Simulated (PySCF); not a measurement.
**NMR shielding calculation of C4H10O**

- system: C4H10O, SMILES CCCCO
- method: GIAO PBE0/pcSseg-1 NMR shielding, non-relativistic, IEF-PCM chloroform (PySCF 2.14.0)

The geometry comes from this level: GFN2-xTB. Figures and captions count atoms from 1; the log counts them from 0 in places.

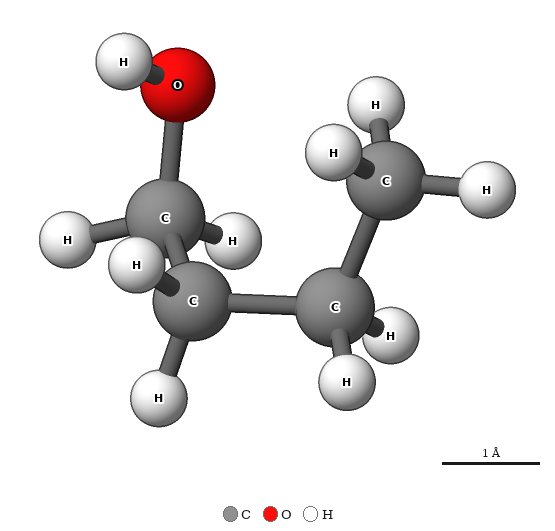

**Figure 1.** The structure as given in the input (ball-and-stick view, seen at a tilt). Bond lengths as drawn: C–C 1.52 to 1.53 Å, C–H 1.09 to 1.10 Å, C–O 1.41 Å and H–O 0.96 Å.

### The input
```
{"job": {"xc": "PBE0", "basis": "pcSseg-1", "solvent": "chloroform", "kind": "nmr", "pop": false}, "charge": 0, "multiplicity": 1}
C     -1.564921     0.610277    -0.251260
C     -0.911481    -0.749314    -0.033636
C      0.583854    -0.756138    -0.356436
C      1.438057     0.045575     0.629658
O      1.294791     1.442090     0.521566
H     -1.468300     0.917839    -1.291093
H     -2.623895     0.562941    -0.007235
H     -1.097215     1.361805     0.378312
H     -1.406413    -1.491027    -0.666105
H     -1.050174    -1.055545     1.005362
H      0.740318    -0.364004    -1.365988
H      0.943391    -1.787386    -0.341663
H      1.154328    -0.196287     1.656615
H      2.495297    -0.230587     0.491408
H      1.467950     1.697750    -0.391416
```

The first line tells a small driver script what to run in PySCF; the rest is the geometry in Å.

Machine: 1 CPU thread, shared host.

Launch command:
```bash
OMP_NUM_THREADS=1 python <driver script> task.json out
```

### Log
```
coarse grid: 11632 points
cycle   1  E = -233.2393410852  dE =  3.534e-01  |g| = 6.366e-01  |ddm| = 3.113e+00
cycle   2  E = -233.1898538492  dE =  4.949e-02  |g| = 8.355e-01  |ddm| = 1.037e+00
cycle   3  E = -233.3198011779  dE = -1.299e-01  |g| = 6.383e-02  |ddm| = 6.246e-01
cycle   4  E = -233.3204571320  dE = -6.560e-04  |g| = 2.799e-02  |ddm| = 5.853e-02
cycle   5  E = -233.3206346758  dE = -1.775e-04  |g| = 4.474e-03  |ddm| = 2.315e-02
cycle   6  E = -233.3206389418  dE = -4.266e-06  |g| = 7.866e-04  |ddm| = 4.021e-03
final grid: 109760 points
cycle   7  E = -233.3621791860  dE = -3.706e-05  |g| = 1.004e-02  |ddm| = 2.464e-02
cycle   8  E = -233.3621653801  dE =  1.381e-05  |g| = 1.310e-02  |ddm| = 1.596e-02
cycle   9  E = -233.3622017745  dE = -3.639e-05  |g| = 9.475e-04  |ddm| = 8.793e-03
cycle  10  E = -233.3622019396  dE = -1.652e-07  |g| = 1.793e-04  |ddm| = 7.373e-04
cycle  11  E = -233.3622019459  dE = -6.284e-09  |g| = 3.460e-05  |ddm| = 1.643e-04
cycle  12  E = -233.3622019462  dE = -2.468e-10  |g| = 1.070e-05  |ddm| = 3.771e-05
```

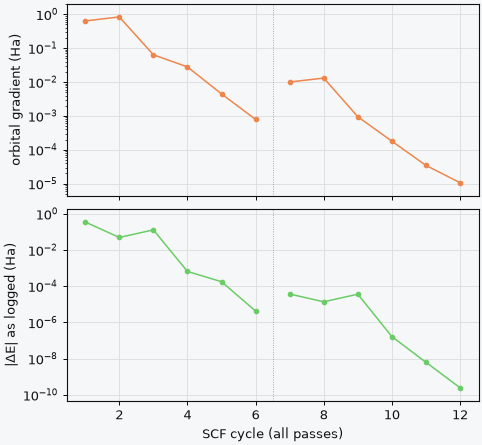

**Figure 2.** Convergence of the self-consistent field: orbital gradient and size of the energy change against the SCF cycle. The dotted line marks the change from a coarse to the final integration grid. The first 6 cycles use a coarse grid, the final grid takes over at cycle 7, and the field converges after 12 cycles in all.

```
converged SCF energy = -233.3622019462

GIAO shielding tensors (ppm)
atom      isotropic    diamagn.    paramagn.     s11        s22        s33       span
  0 C      169.633     248.028     -78.395    157.484    167.236    184.180     26.696
  1 C      158.410     246.973     -88.563    148.207    157.134    169.890     21.683
  2 C      147.698     249.328    -101.630    137.200    151.055    154.840     17.640
  3 C      115.672     241.937    -126.265     87.879    111.755    147.384     59.505
  4 O      288.228     391.024    -102.796    241.774    287.038    335.871     94.097
  5 H       30.935      30.761       0.174     27.529     28.831     36.444      8.915
  6 H       30.606      29.152       1.455     26.076     27.774     37.969     11.892
  7 H       29.698      30.851      -1.152     24.161     30.413     34.521     10.360
  8 H       29.951      30.553      -0.602     24.892     28.585     36.377     11.485
  9 H       30.256      31.236      -0.980     26.443     28.727     35.599      9.155
 10 H       30.479      32.153      -1.674     27.443     29.275     34.718      7.275
 11 H       29.995      31.009      -1.013     25.298     28.616     36.071     10.774
 12 H       27.938      29.408      -1.470     24.164     27.674     31.977      7.812
 13 H       27.277      28.548      -1.271     21.567     27.495     32.769     11.202
 14 H       31.310      32.463      -1.153     23.983     28.414     41.532     17.549
```

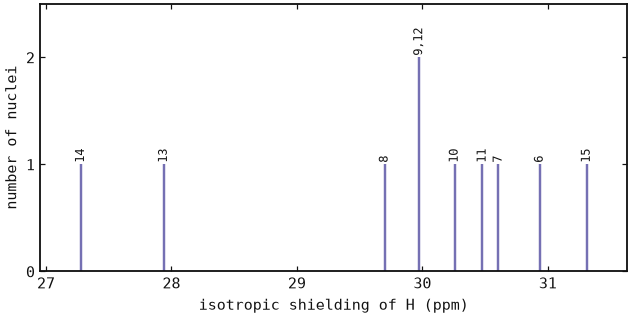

**Figure 3.** Isotropic shieldings of the hydrogen nuclei in this fixed geometry, labelled by atom number; shielding grows to the right, so chemical shift grows to the left. The least shielded is H14 (27.3 ppm), the most shielded H15 (31.3 ppm).

### Key numbers

| quantity | value |
| --- | --- |
| outcome | converged |
| total energy | −233.362202 hartree |
| HOMO | −7.47 eV |
| LUMO | 1.59 eV |
| dipole moment | 1.94 D |
| isotropic shielding, C | 115.7 to 169.6 ppm |
| isotropic shielding, O | 288.2 ppm |
| isotropic shielding, H | 27.3 to 31.3 ppm |
| wall time | 11 s |
| peak memory | 0.78 GiB |

Hardware used: one thread of Arm Neoverse V1. The machine was shared with other jobs.
